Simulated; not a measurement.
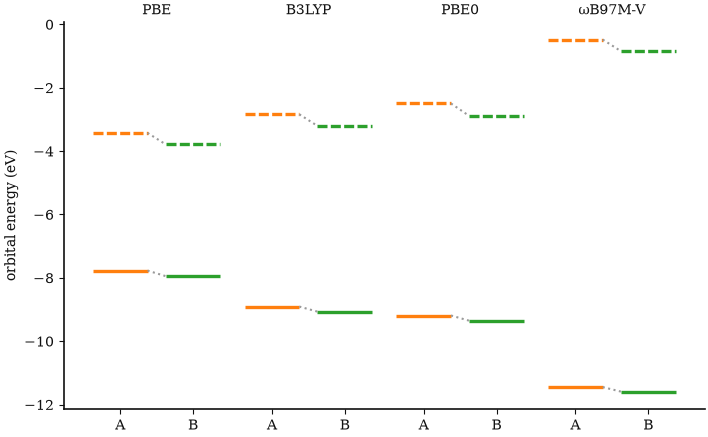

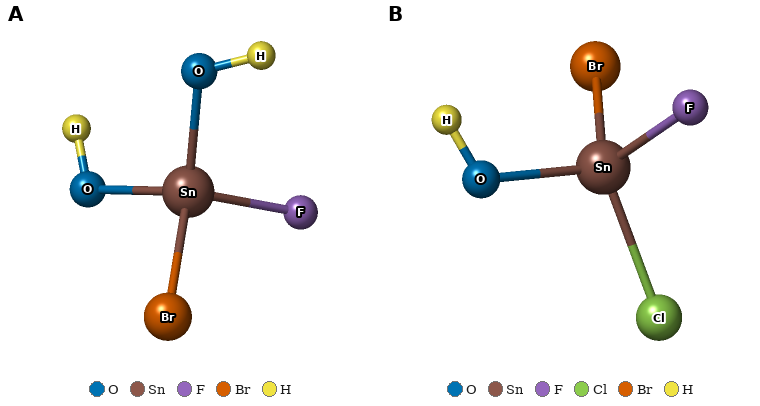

One change: A, SnH₂O₂BrF (SMILES [OH][Sn]([OH])([F])[Br]), becomes B, SnHOBrClF (SMILES [OH][Sn@@]([F])([Cl])[Br]). OH on Sn is replaced by Cl. HOMO (solid) and LUMO (dashed) computed in def2-TZVPP at PBE0-D4/def2-TZVP geometries, both minima by their frequencies, gas phase.

What does the change do to HOMO and LUMO?

PBE: the HOMO falls by 0.18 eV, the LUMO falls by 0.36 eV, and the separation goes from 4.35 to 4.16 eV. B3LYP: the HOMO falls by 0.16 eV, the LUMO falls by 0.37 eV, and the separation goes from 6.07 to 5.86 eV. PBE0: the HOMO falls by 0.16 eV, the LUMO falls by 0.39 eV, and the separation goes from 6.69 to 6.46 eV. ωB97M-V: the HOMO falls by 0.14 eV, the LUMO falls by 0.37 eV, and the separation goes from 10.97 to 10.74 eV.

Do the functionals agree on the effect?

They agree on the direction for both levels; the HOMO shift lies between −0.18 and −0.14 eV and the LUMO shift between −0.39 and −0.36 eV, while the separations themselves differ by up to 6.6 eV between functionals.

Caveats: core potentials past krypton; spin-orbit coupling is left out, and with Sn it can shift these values.
